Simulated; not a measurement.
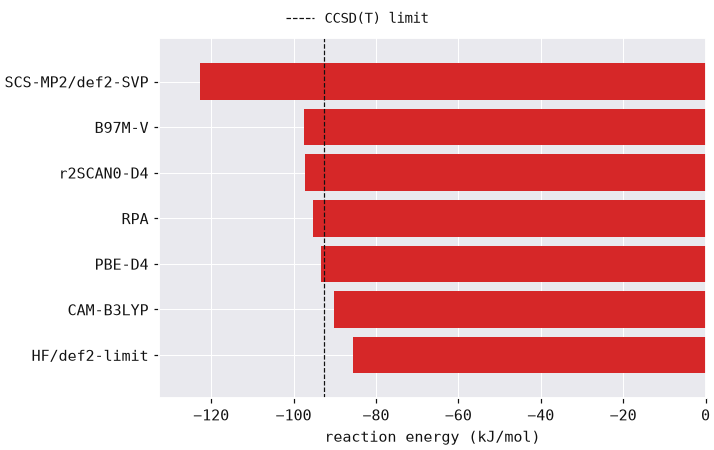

Electronic reaction energy of CH₅BClNO (NCB(O)Cl) + CH₄SZn (S[CH2][ZnH]) → BH₂SOCl (OB(S)Cl) + C₂H₇NZn (NC[CH2][ZnH]) (SMILES in brackets) at several levels (functionals in def2-TZVPP unless a basis is named), isolated molecules at PBE0-D4 triple-zeta geometries, minima by their frequencies, no zero-point or thermal terms. The line is frozen-core CCSD(T) at the basis limit (MP2 extrapolated from triple and quadruple zeta, plus CCSD(T) less MP2 in a smaller set). Choice of cores on heavy atoms: Zn/Cu 3s3p. RPA holds a correlation term that converges slowly with the basis, so part of the distance to the limit is basis error. No dispersion term is added to CAM-B3LYP. The distance of SCS-MP2/def2-SVP to the limit includes basis error. The limit lies 4.9 kJ/mol from CCSD(T)/def2-TZVPP, so the line itself is uncertain by a part of that.

### What do zero-point energy and temperature add?

Zero-point change 4.1 kJ/mol; at 298.15 K and 1 bar the CCSD(T) limit plus thermal terms gives an enthalpy of reaction of −90.3 and a free energy of −85.1 kJ/mol (harmonic PBE0-D4 modes, ideal gas).

### Give the values.

```tsv
level	kJ/mol	less CCSD(T) limit
SCS-MP2/def2-SVP	−122.8	−30.2
B97M-V	−97.4	−4.8
r2SCAN0-D4	−97.3	−4.7
RPA	−95.2	−2.6
PBE-D4	−93.4	−0.8
CAM-B3LYP	−90.2	2.4
HF/def2-limit	−85.5	7.1
CCSD(T) limit	−92.6	0.0
```

Note: no scalar relativity up to krypton; one conformer of each flexible molecule.
